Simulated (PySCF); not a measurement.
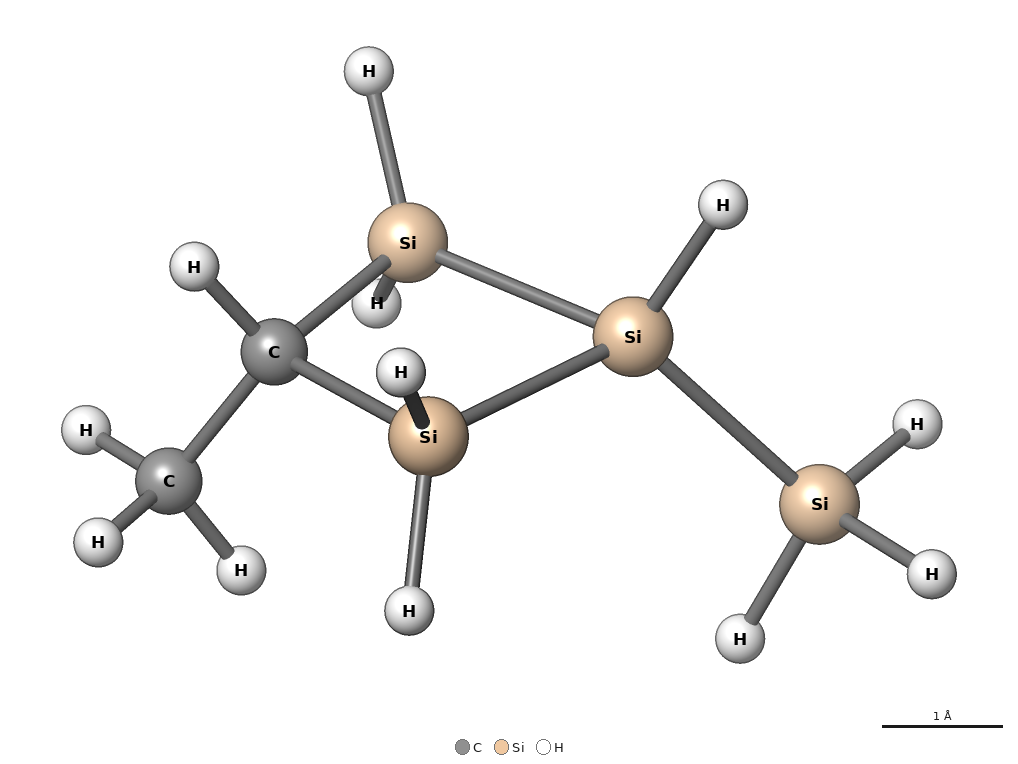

Rendered structure (ball-and-stick style). Every bond is drawn as one stick, whatever its order.

Computed geometry: GFN2-xTB optimisation. No frequency run is at hand to confirm it as a minimum.

What does the picture show?

It has 18 atoms: 2 carbon, 12 hydrogen and 4 silicon (C2H12Si4). Its SMILES string is `C[C@H]1[SiH2][Si@@H]([SiH3])[SiH2]1`. Independent rings (smallest set): 1 of 4 members. Among its groups: Si–H bond. The point group is Cs. Coordination, clear cases only: 2 C tetrahedral; 1 Si tetrahedral.

More results for the same structure follow; atom numbers are the same in all pictures, views and colours differ.

## Shape

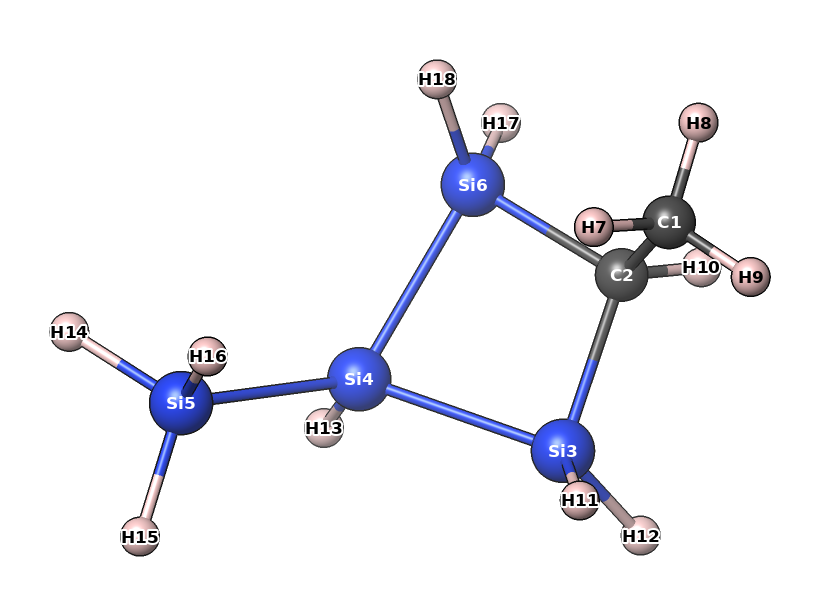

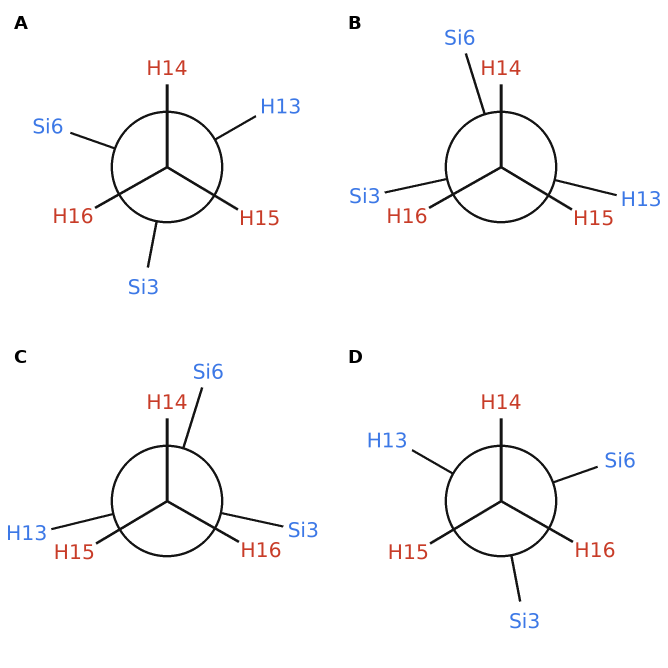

Depth is shown by fading: the farther an atom, the more it takes the colour of the background. Bonds that would overlap in a projection are set slightly apart. No frequency run is at hand to confirm it as a minimum.

Question: Which Newman projection shows the view along Si5–Si4, with Si5 in front?

Answer: D. The torsion angle H14–Si5–Si4–Si3 is 169°, antiperiplanar (anti).

## Excitation

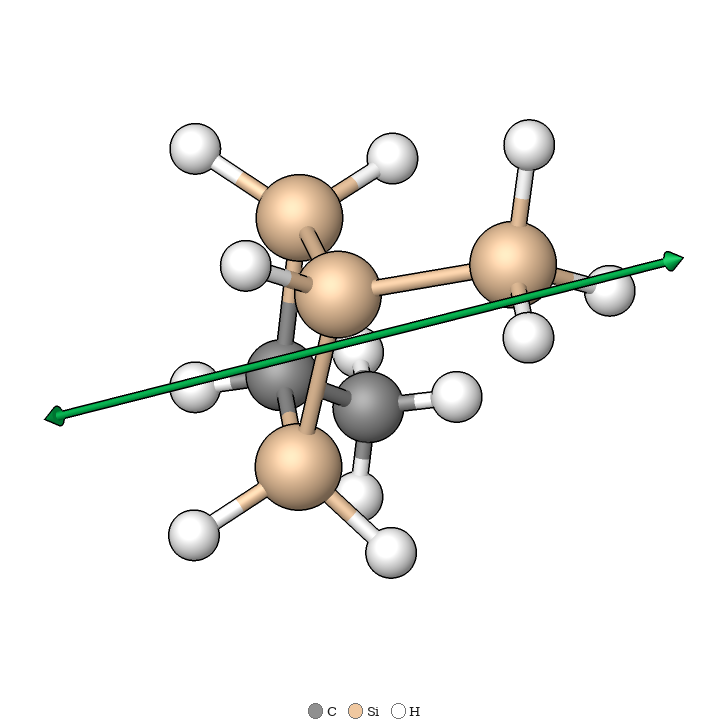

The double arrow shows the direction of the transition dipole to excited singlet state 2 (its length means nothing). No frequency run is at hand to confirm it as a minimum. Method: TDDFT ωB97X-D/def2-SVPD, vertical, gas phase, core orbitals frozen in the response (PySCF 2.14.0).

Question: Where does the transition lie, and how strong is it?

Answer: 5.58 eV (222 nm), oscillator strength 0.047, mainly HOMO → LUMO (weight 0.92); transition dipole 1.49 D.

## Ring current

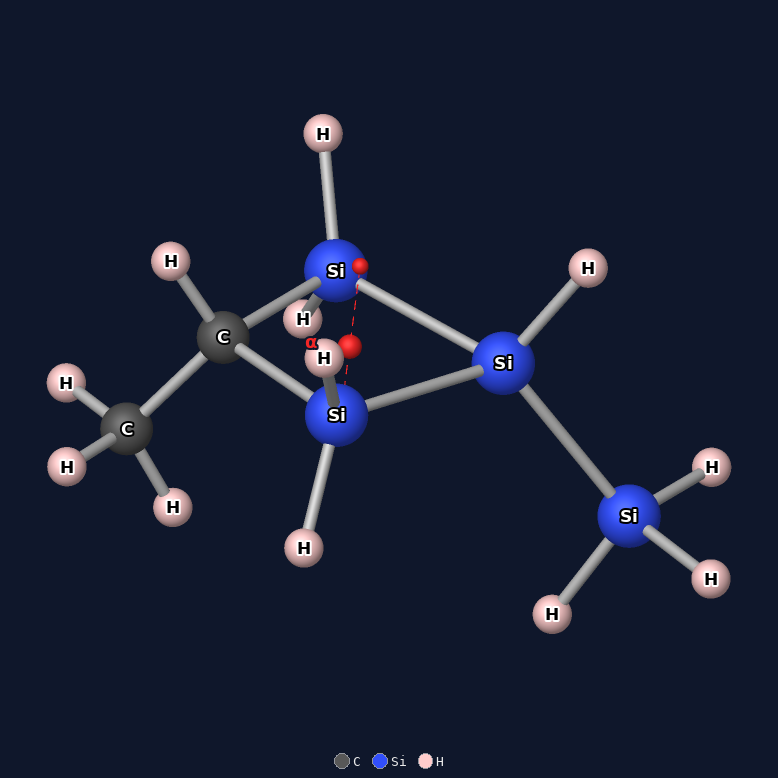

The small points mark where nucleus-independent chemical shifts (NICS) were computed: at the centre of each lettered ring and 1 Å above and below it. No frequency run is at hand to confirm it as a minimum. Properties computed with GIAO PBE0/pcSseg-1 NMR shielding, non-relativistic, gas phase (PySCF 2.14.0).

Give NICS(0), NICS(1) and the out-of-plane component NICS(1)zz for each ring (means of the two sides).

```json
{"ring": "α", "members": "CSi3", "NICS(0)": "1.1", "NICS(1)": "−0.5", "NICS(1)zz": "7.7"}
```

Values in ppm.

## NMR shielding

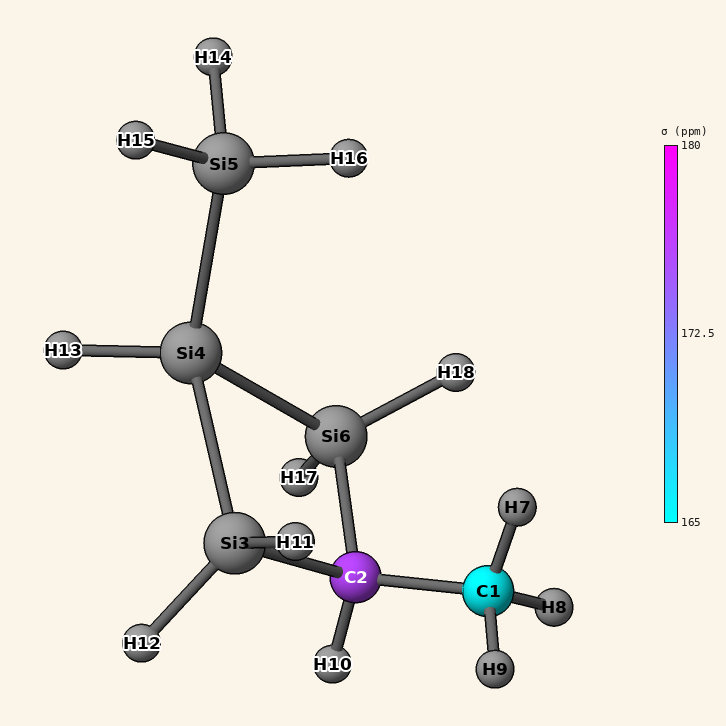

Atoms are coloured by their isotropic NMR shieldings (C only, the others grey). No frequency run is at hand to confirm it as a minimum. Level of theory: GIAO PBE0/pcSseg-1 NMR shielding, non-relativistic, gas phase (PySCF 2.14.0).

List the isotropic NMR shieldings of the C atoms.

```csv
atom,σ (ppm)
C1,165.3
C2,175.9
```

## Charges

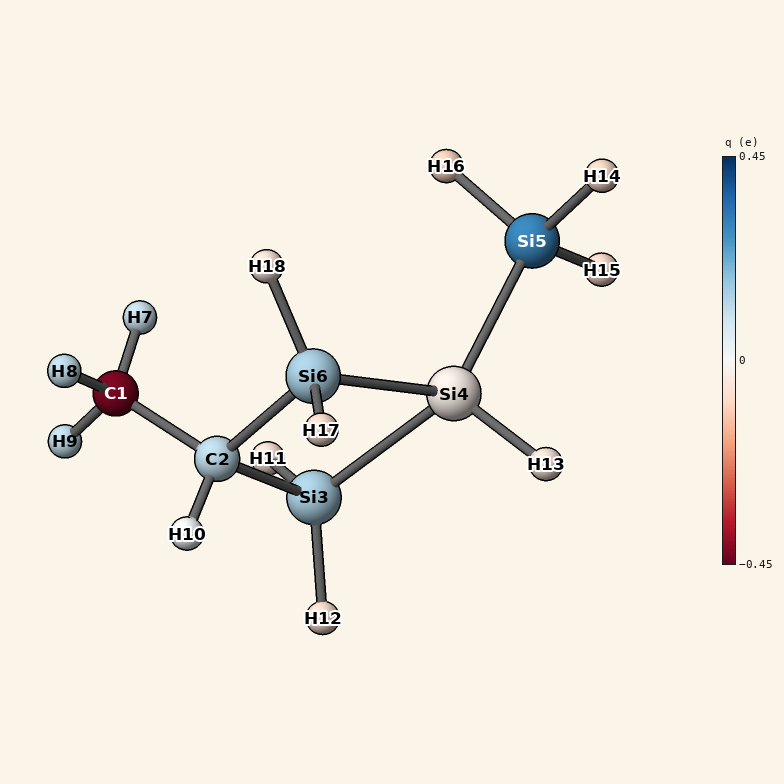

Atoms are coloured by their ESP-fitted charges. No frequency run is at hand to confirm it as a minimum. Properties computed with PBE0/pcSseg-1, gas phase (PySCF 2.14.0).

Question: Which atom carries the highest charge (most positive or least negative)?

Answer: Si5 (0.29 e).

Question: And the lowest?

Answer: C1 (−0.42 e).

List the ESP-fitted charges.

```tsv
atom	value (e)
C1	−0.42
C2	0.11
Si3	0.14
Si4	−0.03
Si5	0.29
Si6	0.14
H7	0.10
H8	0.11
H9	0.11
H10	0.01
H11	−0.06
H12	−0.07
H13	−0.05
H14	−0.08
H15	−0.08
H16	−0.10
H17	−0.07
H18	−0.06
```

The geometry is semi-empirical. Around Si such bond lengths and angles can be off by a tenth of an ångström or more and by several degrees, and values that hang on the shape move with them.

Wall times with 18 atoms in the input: PBE0/pcSseg-1 NMR shielding, 1.7 min; TDDFT wB97X-D/def2-SVPD, 2.3 min. They ran on one thread of Intel Xeon at 2.5 GHz. This isn't a like-for-like benchmark. The hosts were shared with other jobs, which can slow a run.
